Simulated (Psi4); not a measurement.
**Geometry relaxation, with input and output: GaF2 (part 1 of 4)**

The run: geometry relaxation of GaF2, multiplicity 2. Method and program: r2SCAN/def2-SVP, UKS, dispersion D4 (Psi4 1.11).

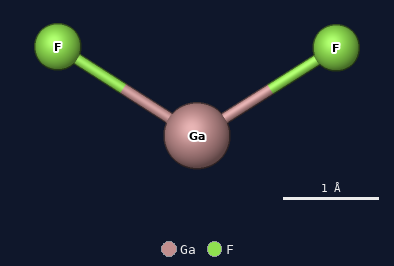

**Figure 1.** The structure as given in the input (ball-and-stick view, seen on its broad side). Sticks mark near contacts. Bond lengths as drawn: F–Ga 1.74 Å.

### Input file (job.inp)
```
memory 1.6 GB

molecule m {
  0 2
  Ga     0.284200    -0.715300     0.042000
  F      1.685000    -1.101600     0.997700
  F     -0.455300    -2.067700    -0.763400
  symmetry c1
}

set {
  basis        def2-SVP
  reference    uks
  geom_maxiter 50
}

e_tot, wfn = opt("r2scan-d4", return_wfn=True)
```

Hardware: 1 thread of AMD EPYC 7571, 32 GiB of memory available, shared host.

Command:
```bash
psi4 -n 1 job.inp job.out
```

### What the program printed
```
Psi4 1.11 release

gradient() will perform analytic gradient computation.

   => Loading Basis Set <=

    Name: DEF2-SVP
    Role: ORBITAL
    Keyword: BASIS

   => R2SCAN-D4(BJ,EEQ)ATM: Empirical Dispersion <=

        a1 =       0.515592
        a2 =       5.773429
       alp =      16.000000
        s6 =       1.000000
        s8 =       0.601875
        s9 =       1.000000
        ga =       3.000000
        gc =       2.000000
        wf =       6.000000

         ---------------------------------------------------------
                                   SCF
                              UKS Reference
                        1 Threads,   1525 MiB Core
         ---------------------------------------------------------

  ==> Geometry <==

    Molecular point group: c1
    Full point group: Cs

    Geometry (in Angstrom), charge = 0, multiplicity = 2:

       Center              X                  Y                   Z               Mass
    ------------   -----------------  -----------------  -----------------  -----------------
         GA          -0.110477837137     0.312663023602    -0.000000000000    68.925573500000
         F            1.584215078116    -0.078293167024    -0.000000000000    18.998403162730
         F           -1.183405166962    -1.056037862244     0.000000000000    18.998403162730

  Running in c1 symmetry.

  Rotational constants: A =      0.79040  B =      0.20598  C =      0.16340 [cm^-1]
  Rotational constants: A =  23695.54286  B =   6175.03180  C =   4898.49065 [MHz]
  Nuclear repulsion =  184.386702028765313

  Charge       = 0
  Multiplicity = 2
  Electrons    = 49
  Nalpha       = 25
  Nbeta        = 24

  ==> Algorithm <==

  SCF Algorithm Type is DF.
  DIIS enabled.
  MOM disabled.
  Fractional occupation disabled.
  Guess Type is SAD.
  Energy threshold   = 1.00e-08
  Density threshold  = 1.00e-08
  Integral threshold = 1.00e-12

  ==> Primary Basis <==

  Basis Set: DEF2-SVP
    Blend: DEF2-SVP
    Number of shells: 24
    Number of basis functions: 60
    Number of Cartesian functions: 65
    Spherical Harmonics?: true
    Max angular momentum: 2

  ==> DFT Potential <==

   => LibXC <=

    Version 7.1.2

   => Composite Functional: R2SCAN-D4BJEEQATM <=

    r2SCAN Meta-GGA XC Functional  (0.1021/acs.jpclett.0c02405)

    Deriv               =              1
    GGA                 =           TRUE
    Meta                =           TRUE

    Exchange Hybrid     =          FALSE
    MP2 Hybrid          =          FALSE

   => Exchange Functionals <=

    1.0000   XC_MGGA_X_R2SCAN

   => Correlation Functionals <=

    1.0000   XC_MGGA_C_R2SCAN

   => LibXC Density Thresholds  <==

    XC_MGGA_C_R2SCAN:  1.00E-15
    XC_MGGA_X_R2SCAN:  1.00E-11

   => Molecular Quadrature <=

    Radial Scheme          =       TREUTLER
    Pruning Scheme         =           NONE
    Nuclear Scheme         =       TREUTLER

    Blocking Scheme        =         OCTREE
    BS radius alpha        =              1
    Pruning alpha          =              1
    Radial Points          =             75
    Spherical Points       =            302
    Total Points           =          65392
    Total Blocks           =            556
    Max Points             =            255
    Max Functions          =             59
    Weights Tolerance      =       1.00E-15

   => Loading Basis Set <=

    Name: (DEF2-SVP AUX)
    Role: JKFIT
    Keyword: DF_BASIS_SCF

  ==> Integral Setup <==

  DFHelper Memory: AOs need 0.013 GiB; user supplied 0.901 GiB.
  SCF_SUBTYPE=INCORE selected. In-core MEM_DF algorithm will be used.
  Using in-core AOs.

  ==> MemDFJK: Density-Fitted J/K Matrices <==

    J tasked:                   Yes
    K tasked:                    No
    wK tasked:                   No
    Memory [MiB]:               922
    Algorithm:                 Core
    Schwarz Cutoff:           1E-12
    Mask sparsity (%):       1.6111
    Fitting Condition:        1E-10

   => Auxiliary Basis Set <=

  Basis Set: (DEF2-SVP AUX)
    Blend: DEF2-UNIVERSAL-JKFIT
    Number of shells: 110
    Number of basis functions: 420
    Number of Cartesian functions: 557
    Spherical Harmonics?: true
    Max angular momentum: 5

  Cached 100.0% of DFT collocation blocks in 0.217 [GiB].

  Minimum eigenvalue in the overlap matrix is 3.9841109584E-02.
  Reciprocal condition number of the overlap matrix is 1.3253187680E-02.
    Using symmetric orthogonalization.

  ==> Pre-Iterations <==

  SCF Guess: Superposition of Atomic Densities via on-the-fly atomic UHF (no occupation information).

   -------------------------
    Irrep   Nso     Nmo
   -------------------------
     A         60      60
   -------------------------
    Total      60      60
   -------------------------

  ==> Iterations <==

                           Total Energy        Delta E     RMS |[F,P]|

   @DF-UKS iter SAD: -2120.62197533087101   -2.12062e+03   0.00000e+00
   @DF-UKS iter   1: -2122.46929939901747   -1.84732e+00   4.14742e-02 ADIIS/DIIS
   @DF-UKS iter   2: -2094.26585999426243    2.82034e+01   1.51275e-01 ADIIS
   @DF-UKS iter   3: -2122.61601779697594   -2.83502e+01   4.78423e-02 ADIIS/DIIS
   @DF-UKS iter   4: -2124.08292814459719   -1.46691e+00   2.68529e-03 ADIIS/DIIS
   @DF-UKS iter   5: -2124.07518281303146    7.74533e-03   3.48482e-03 ADIIS/DIIS
   @DF-UKS iter   6: -2124.08997643849625   -1.47936e-02   3.01251e-04 ADIIS/DIIS
   @DF-UKS iter   7: -2124.09013999600984   -1.63558e-04   3.99143e-05 DIIS
   @DF-UKS iter   8: -2124.09014326538863   -3.26938e-06   8.94202e-06 DIIS
   @DF-UKS iter   9: -2124.09014346870981   -2.03321e-07   2.53006e-06 DIIS
   @DF-UKS iter  10: -2124.09014347305038   -4.34056e-09   2.56316e-06 DIIS
   @DF-UKS iter  11: -2124.09014348173196   -8.68158e-09   3.15859e-07 DIIS
   @DF-UKS iter  12: -2124.09014348189976   -1.67802e-10   2.45430e-08 DIIS
   @DF-UKS iter  13: -2124.09014348190340   -3.63798e-12   7.84144e-09 DIIS
  Energy and wave function converged.

  ==> Post-Iterations <==

   Electrons on quadrature grid:
      Nalpha   =   25.0000127135 ; deviation = 1.271e-05
      Nbeta    =   24.0000132820 ; deviation = 1.328e-05
      Ntotal   =   49.0000259955 ; deviation = 2.600e-05

   @Spin Contamination Metric:   2.995667641E-03
   @S^2 Expected:                7.500000000E-01
   @S^2 Observed:                7.529956676E-01
   @S   Expected:                5.000000000E-01
   @S   Observed:                5.000000000E-01

    Orbital Energies [Eh]
    ---------------------

    Alpha Occupied:

       1A   -371.983474     2A    -45.757264     3A    -40.493008
       4A    -40.490446     5A    -40.489186     6A    -24.468662
       7A    -24.468646     8A     -5.487347     9A     -3.759323
      10A     -3.752136    11A     -3.749294    12A     -1.090341
      13A     -1.085514    14A     -0.800808    15A     -0.800496
      16A     -0.799073    17A     -0.793266    18A     -0.789567
      19A     -0.456249    20A     -0.398407    21A     -0.367660
      22A     -0.366166    23A     -0.349079    24A     -0.344018
      25A     -0.250205

    Alpha Virtual:

      26A     -0.080865    27A      0.025247    28A      0.033220
      29A      0.126919    30A      0.259100    31A      0.289487
      32A      0.313314    33A      0.352085    34A      0.375511
      35A      0.394934    36A      0.488668    37A      0.602806
      38A      1.197748    39A      1.235244    40A      1.251433
      41A      1.257362    42A      1.274684    43A      1.357771
      44A      1.669979    45A      1.722522    46A      1.964344
      47A      1.973541    48A      1.991495    49A      2.007509
      50A      2.023781    51A      3.067661    52A      3.079313
      53A      3.079833    54A      3.091695    55A      3.094686
      56A      3.117283    57A      3.127601    58A      3.189808
      59A      3.400930    60A      3.585703

    Beta Occupied:

       1A   -371.982217     2A    -45.757385     3A    -40.493082
       4A    -40.489999     5A    -40.488244     6A    -24.463826
       7A    -24.463809     8A     -5.486017     9A     -3.757127
      10A     -3.750077    11A     -3.748708    12A     -1.081180
      13A     -1.076461    14A     -0.796046    15A     -0.795512
      16A     -0.795198    17A     -0.788868    18A     -0.785191
      19A     -0.437284    20A     -0.380185    21A     -0.363293
      22A     -0.356682    23A     -0.346176    24A     -0.340130

    Beta Virtual:

      25A     -0.173734    26A     -0.040699    27A      0.042761
      28A      0.061873    29A      0.134467    30A      0.258497
      31A      0.303149    32A      0.334874    33A      0.378299
      34A      0.394251    35A      0.408498    36A      0.504684
      37A      0.613175    38A      1.206111    39A      1.244893
      40A      1.256181    41A      1.267310    42A      1.276627
      43A      1.367059    44A      1.678777    45A      1.731599
      46A      1.967260    47A      1.977093    48A      1.992080
      49A      2.010769    50A      2.029347    51A      3.077529
      52A      3.082588    53A      3.088953    54A      3.099698
      55A      3.100556    56A      3.124062    57A      3.142133
      58A      3.204436    59A      3.416842    60A      3.600689

    Final Occupation by Irrep:
              A
    DOCC [    24 ]
    SOCC [     1 ]
    NA   [    25 ]
    NB   [    24 ]

  @DF-UKS Final Energy: -2124.09014348190340

   => Energetics <=

    Nuclear Repulsion Energy =            184.3867020287653133
    One-Electron Energy =               -3330.2423820651001733
    Two-Electron Energy =                1117.7502824171724569
    DFT Exchange-Correlation Energy =     -95.9844753225704750
    Empirical Dispersion Energy =          -0.0002705401702185
    VV10 Nonlocal Energy =                  0.0000000000000000
    Total Energy =                      -2124.0901434819033966

  UHF NO Occupations:
  HONO-2 :   23  A 1.9995308
  HONO-1 :   24  A 1.9992907
  HONO-0 :   25  A 1.0000000
  LUNO+0 :   26  A 0.0007093
  LUNO+1 :   27  A 0.0004692
  LUNO+2 :   28  A 0.0001388
  LUNO+3 :   29  A 0.0000914

Computation Completed

Properties will be evaluated at   0.000000,   0.000000,   0.000000 [a0]

Properties computed using the SCF density matrix

 Multipole Moments:

 ------------------------------------------------------------------------------------
     Multipole            Electronic (a.u.)      Nuclear  (a.u.)        Total (a.u.)
 ------------------------------------------------------------------------------------

 L = 1.  Multiply by 2.5417464519 to convert [e a0] to [Debye]
 Dipole X            :         -0.6376501            0.3448301           -0.2928199
 Dipole Y            :          1.8043481           -0.9759028            0.8284453
 Dipole Z            :         -0.0000000            0.0000000           -0.0000000
 Magnitude           :                                                    0.8786723

 ------------------------------------------------------------------------------------

	total time  =         18 seconds =       0.30 minutes

         ------------------------------------------------------------
                                   SCF GRAD
         ------------------------------------------------------------

  ==> Geometry <==

    Molecular point group: c1
    Full point group: Cs

    Geometry (in Angstrom), charge = 0, multiplicity = 2:

       Center              X                  Y                   Z               Mass
    ------------   -----------------  -----------------  -----------------  -----------------
         GA          -0.110477837137     0.312663023602    -0.000000000000    68.925573500000
         F            1.584215078116    -0.078293167024    -0.000000000000    18.998403162730
         F           -1.183405166962    -1.056037862244     0.000000000000    18.998403162730

  Nuclear repulsion =  184.386702028765313

  ==> Basis Set <==

  Basis Set: DEF2-SVP
    Blend: DEF2-SVP
    Number of shells: 24
    Number of basis functions: 60
    Number of Cartesian functions: 65
    Spherical Harmonics?: true
    Max angular momentum: 2

  ==> DFJKGrad: Density-Fitted SCF Gradients <==

    Gradient:                    1
    J tasked:                  Yes
    K tasked:                   No
    wK tasked:                  No
    Integrals threads:           1
    Memory [MiB]:             1144
    Schwarz Cutoff:          1E-12
    Fitting Condition:       1E-10

   => Auxiliary Basis Set <=

  Basis Set: (DEF2-SVP AUX)
    Blend: DEF2-UNIVERSAL-JKFIT
    Number of shells: 110
    Number of basis functions: 420
    Number of Cartesian functions: 557
    Spherical Harmonics?: true
    Max angular momentum: 5

   => Molecular Quadrature <=

    Radial Scheme          =       TREUTLER
    Pruning Scheme         =           NONE
    Nuclear Scheme         =       TREUTLER

    Blocking Scheme        =         OCTREE
    BS radius alpha        =              1
    Pruning alpha          =              1
    Radial Points          =             75
    Spherical Points       =            302
    Total Points           =          65392
    Total Blocks           =            556
    Max Points             =            255
    Max Functions          =             59
    Weights Tolerance      =       1.00E-15

  -Total Gradient:
     Atom            X                  Y                   Z
    ------   -----------------  -----------------  -----------------
       1        0.003555377170    -0.010190109666    -0.000000000000
       2       -0.009781252428     0.001926082735     0.000000000000
       3        0.006428941783     0.007679965090     0.000000000000

	total time  =          2 seconds =       0.03 minutes

    			-----------------------------------------

    			 OPTKING 3.0: for geometry optimizations

    			        with contributions from

    			-----------------------------------------

	                            ===> Fragment 1 <==

	 Z (Atomic Numbers)          Masses                          Geom
	      31.000000            68.925573         -0.20877286  0.59084748 -0.00000000
	       9.000000            18.998403          2.99373262 -0.14795264 -0.00000000
	       9.000000            18.998403         -2.23631166 -1.99562234  0.00000000

	 - Coordinate -           - BOHR/RAD -       - ANG/DEG -
	 R(1,2)           =         3.286619           1.739204
	 R(1,3)           =         3.286448           1.739113
	 B(2,1,3)         =         2.008916         115.102421

	        --- Internal Coordinate Step in ANG or DEG, aJ/ANG or AJ/DEG ---
	-------------------------------------------------------------------------------
	           Coordinate      Previous         Force          Change          New
	           ----------      --------        ------          ------        ------
	               R(1,2)       1.73920        0.08299        0.01686       1.75606
	               R(1,3)       1.73911        0.08339        0.01693       1.75605
	             B(2,1,3)     115.10242        0.00004        0.11106     115.21348
	-------------------------------------------------------------------------------

	                                 ==> Convergence Check <==

	Measures of convergence in internal coordinates in au.

	Criteria marked as inactive (o), active & met (*), and active & unmet ( ).

	----------------------------------------------------------------------------------------------~
	   Step    Total Energy     Delta E     Max Force     RMS Force      Max Disp      RMS Disp   ~
	----------------------------------------------------------------------------------------------~
	  Convergence Criteria     1.00e-06 *    3.00e-04 *             o    1.20e-03 *             o~
	----------------------------------------------------------------------------------------------~
	     1   -2124.09014348   -2.12e+03      1.01e-02      8.25e-03 o    3.20e-02      2.61e-02 o  ~
	----------------------------------------------------------------------------------------------

Next Geometry in Ang
	Fragment 1 (Ang)

	   Ga  -0.1121468995   0.3174672810  -0.0000000000
	    F   1.5993507339  -0.0756339360  -0.0000000000
	    F  -1.1968717603  -1.0635013506   0.0000000000

    Structure for next step:
    Molecular point group: c1
    Full point group: Cs

    Geometry (in Angstrom), charge = 0, multiplicity = 2:

    GA          -0.111367534519     0.315223943542    -0.000000000000
    F            1.600130098928    -0.077877273466    -0.000000000000
    F           -1.196092395324    -1.065744687993     0.000000000000

gradient() will perform analytic gradient computation.

  ==> Geometry <==

    Molecular point group: c1
    Full point group: Cs

    Geometry (in Angstrom), charge = 0, multiplicity = 2:

       Center              X                  Y                   Z               Mass
    ------------   -----------------  -----------------  -----------------  -----------------
         GA          -0.111367534519     0.315223943542    -0.000000000000    68.925573500000
         F            1.600130098928    -0.077877273466    -0.000000000000    18.998403162730
         F           -1.196092395324    -1.065744687993     0.000000000000    18.998403162730

  Running in c1 symmetry.

  Rotational constants: A =      0.77763  B =      0.20178  C =      0.16021 [cm^-1]
  Rotational constants: A =  23312.80115  B =   6049.32585  C =   4803.01480 [MHz]
  Nuclear repulsion =  182.603730096162053

  Charge       = 0
  Multiplicity = 2
  Electrons    = 49
  Nalpha       = 25
  Nbeta        = 24

  ==> Algorithm <==

  SCF Algorithm Type is DF.
  DIIS enabled.
  MOM disabled.
  Fractional occupation disabled.
  Guess Type is READ.
  Energy threshold   = 1.00e-08
  Density threshold  = 1.00e-08
  Integral threshold = 1.00e-12

   => Molecular Quadrature <=

    Radial Scheme          =       TREUTLER
    Pruning Scheme         =           NONE
    Nuclear Scheme         =       TREUTLER

    Blocking Scheme        =         OCTREE
    BS radius alpha        =              1
    Pruning alpha          =              1
    Radial Points          =             75
    Spherical Points       =            302
    Total Points           =          65394
    Total Blocks           =            559
    Max Points             =            249
    Max Functions          =             59
    Weights Tolerance      =       1.00E-15
```

Timing: the Psi4 run behind this (3 atoms in its input) needed 69 s on one thread of AMD EPYC 7571. The machine was shared with other jobs.
